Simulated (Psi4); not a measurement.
# HOI (hypoiodous acid) at CEPA(3)/def2-SVP (density fitting, core potential)

Aim: the energy change on altering one bond length of HOI (hypoiodous acid) at CEPA(3)/def2-SVP (density fitting, core potential), from 2 runs. 

Program for the calculation: Psi4 1.11.

1 further run of the same task is left out (set aside as unsound or not needed).

## (1) The molecule

HOI: 3 atoms, total charge 0, spin state singlet. As SMILES, `OI`. The coordinates come from a GFN2-xTB relaxation.

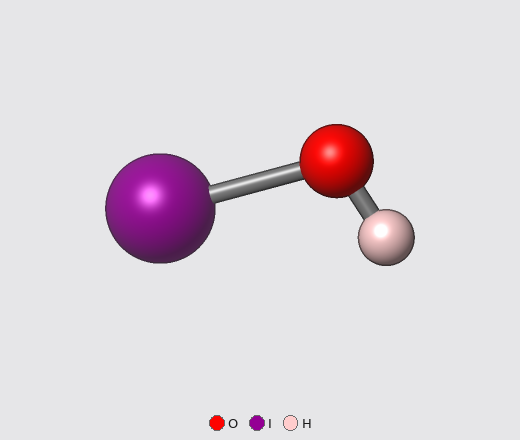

The structure, seen from a chosen angle (oxygen red, iodine purple, hydrogen pink).

## (2) The energy at CEPA(3)/def2-SVP (density fitting, core potential)

job.inp

```
memory 1600 mb

molecule mol {
  0 1
  O     -0.369370    -0.455690    -0.248440
  I      1.250560     0.124650     0.698370
  H     -0.881190     0.331040    -0.449930
}

set globals {
  reference rhf
  scf_type df
  num_frozen_docc 5
}

E = energy("cepa(3)/def2-SVP")
```

Launch:

```sh
$ psi4 -n 1 job.inp job.out
```

job.out:

```text
[...]
    !!!  WARNING: ECP capability is in beta. Please check occupations closely.  !!!
[...]
  Running in cs symmetry.
[...]
  Nuclear repulsion =   63.740811095517458
[...]
  Multiplicity = 1
[...]
  Nalpha       = 17
  Nbeta        = 17
[...]
    Number of basis functions: 45
[...]
   @DF-RHF iter   1:  -371.88161158382701   -3.69225e+00   1.26429e-02 DIIS/ADIIS
[...]
   @DF-RHF iter  13:  -371.98173005506345   -2.27374e-13   3.44635e-09 DIIS
[...]
    Orbital Energies [Eh]
    ---------------------
    Doubly Occupied:
       1Ap   -20.591559     2Ap    -7.771773     3Ap    -5.632258
       4Ap    -5.613933     1App   -5.613442     5Ap    -2.329015
       6Ap    -2.320644     2App   -2.320193     7Ap    -2.301019
       3App   -2.301019     8Ap    -1.329742     9Ap    -0.894495
      10Ap    -0.673184     4App   -0.556978    11Ap    -0.533669
      12Ap    -0.383767     5App   -0.371384
[...]
  @DF-RHF Final Energy:  -371.98173005506345
   => Energetics <=
    Nuclear Repulsion Energy =             63.7408110955174578
    One-Electron Energy =                -748.3689313146190898
    Two-Electron Energy =                 312.6463901640382232
    Total Energy =                       -371.9817300550634513
[...]
 Multipole Moments:
 ------------------------------------------------------------------------------------
     Multipole            Electronic (a.u.)      Nuclear  (a.u.)        Total (a.u.)
 ------------------------------------------------------------------------------------
 L = 1.  Multiply by 2.5417464519 to convert [e a0] to [Debye]
 Dipole X            :         18.6012287          -18.4470733            0.1541554
 Dipole Y            :          5.0584706           -4.3487784            0.7096922
 Dipole Z            :          0.0000000            0.0000000            0.0000000
 Magnitude           :                                                    0.7262417
[...]
      * SCS-MP2 total energy:                 -372.281907141827
[...]
      * MP2 total energy:                     -372.293351503297
[...]
```

It took 2.2 s on 1 thread of AMD EPYC 9R45 (Zen 5), shared host; peak memory 0.2 GiB.

## (3) The distorted shape, same level

input.json

```json
{
  "schema_name": "qcschema_input",
  "schema_version": 1,
  "molecule": {
    "schema_name": "qcschema_molecule",
    "schema_version": 2,
    "symbols": ["O", "I", "H"],
    "geometry": [-2.84093867, -1.62883432, -1.72197514, 2.3632159, 0.23555436, 1.31972803, -3.80813829, -0.14213008, -2.10273605],
    "molecular_charge": 0,
    "molecular_multiplicity": 1
  },
  "driver": "energy",
  "model": {
    "method": "cepa(3)",
    "basis": "def2-SVP"
  },
  "keywords": {
    "reference": "rhf",
    "scf_type": "df",
    "num_frozen_docc": 5
  }
}
```

Launch:

```sh
$ psi4 --qcschema input.json -n 1 --memory 1600MB
```

stdout:

```text
[...]
    !!!  WARNING: ECP capability is in beta. Please check occupations closely.  !!!
[...]
  Running in cs symmetry.
[...]
  Nuclear repulsion =   39.645348071446783
[...]
  Multiplicity = 1
[...]
  Nalpha       = 17
  Nbeta        = 17
[...]
    Number of basis functions: 45
[...]
   @DF-RHF iter   1:  -371.52881271699596   -3.97133e+00   1.82698e-02 DIIS/ADIIS
[...]
   @DF-RHF iter  18:  -371.81778356337463   -2.00089e-11   6.15001e-09 DIIS
[...]
    Orbital Energies [Eh]
    ---------------------
    Doubly Occupied:
       1Ap   -20.643036     2Ap    -7.781328     3Ap    -5.641356
       4Ap    -5.622823     1App   -5.622776     5Ap    -2.335492
       6Ap    -2.329109     2App   -2.329058     7Ap    -2.309698
       3App   -2.309698     8Ap    -1.290615     9Ap    -0.886911
      10Ap    -0.661523     4App   -0.541897    11Ap    -0.399660
       5App   -0.399122    12Ap    -0.364126
[...]
  @DF-RHF Final Energy:  -371.81778356337463
   => Energetics <=
    Nuclear Repulsion Energy =             39.6453480714467830
    One-Electron Energy =                -699.9898109038010716
    Two-Electron Energy =                 288.5266792689797057
    Total Energy =                       -371.8177835633746326
[...]
 Multipole Moments:
 ------------------------------------------------------------------------------------
     Multipole            Electronic (a.u.)      Nuclear  (a.u.)        Total (a.u.)
 ------------------------------------------------------------------------------------
 L = 1.  Multiply by 2.5417464519 to convert [e a0] to [Debye]
 Dipole X            :         30.7841351          -30.8105256           -0.0263906
 Dipole Y            :          8.8822589           -8.1890296            0.6932293
 Dipole Z            :          0.0000000            0.0000000            0.0000000
 Magnitude           :                                                    0.6937314
[...]
      * SCS-MP2 total energy:                 -372.203462316223
[...]
      * MP2 total energy:                     -372.202918824147
[...]
```

The result, in JSON:

```text
{
 "driver": "energy",
 "model": {
  "method": "cepa(3)",
  "basis": "def2-SVP"
 },
 "success": true,
 "return_result": -372.227553992107,
 "properties": {
  "calcinfo_nbasis": 45,
  "calcinfo_nmo": 45,
  "calcinfo_nalpha": 17,
  "calcinfo_nbeta": 17,
  "calcinfo_natom": 3,
  "nuclear_repulsion_energy": 39.64534807144678,
  "return_energy": -372.227553992107,
  "scf_one_electron_energy": -699.9898109038011,
  "scf_two_electron_energy": 288.5266792689797,
  "scf_dipole_moment": [-0.026390558481878656, 0.6932292720651532, 0.0],
  "scf_total_energy": -371.81778356337463,
  "scf_iterations": 18,
  "mp2_same_spin_correlation_energy": -0.08825026162867758,
  "mp2_opposite_spin_correlation_energy": -0.296884999143649,
  "mp2_singles_energy": 0.0,
  "mp2_doubles_energy": -0.3851352607723266,
  "mp2_correlation_energy": -0.3851352607723266,
  "mp2_total_energy": -372.20291882414693
 }
}
```

Wall time 4.5 s (1 thread of AMD EPYC 9R45 (Zen 5), shared host); peak memory 0.2 GiB.

## (4) What came out

At CEPA(3)/def2-SVP (density fitting, core potential), 5 core orbitals frozen:

| quantity | value |
| --- | --- |
| first shape: total energy | -372.30433 Eh |
| first shape: HOMO energy (Hartree–Fock orbitals) | -10.11 eV |
| first shape: LUMO energy (Hartree–Fock orbitals) | 1.41 eV |
| first shape: HOMO–LUMO gap (Hartree–Fock orbitals) | 11.51 eV |
| first shape: correlation energy (5 core orbitals frozen) | -322.6 mEh |
| distorted shape: total energy | -372.22755 Eh |
| distorted shape: HOMO energy (Hartree–Fock orbitals) | -9.91 eV |
| distorted shape: LUMO energy (Hartree–Fock orbitals) | -3.64 eV |
| distorted shape: HOMO–LUMO gap (Hartree–Fock orbitals) | 6.27 eV |
| distorted shape: correlation energy (5 core orbitals frozen) | -409.8 mEh |
| energy change with the O1–I2 bond stretched from 1.964 to 3.339 Å | 2.089 eV |

One bond (distorted shape) is far stretched, which a spin-restricted single reference describes badly; a broken-symmetry solution may lie lower. With the O1–I2 bond stretched from 1.964 to 3.339 Å the energy rises by 2.09 eV (202 kJ/mol). The first shape isn't relaxed at this level, so the change isn't measured from a minimum. A restricted reference can't describe the breaking bond well at this length.
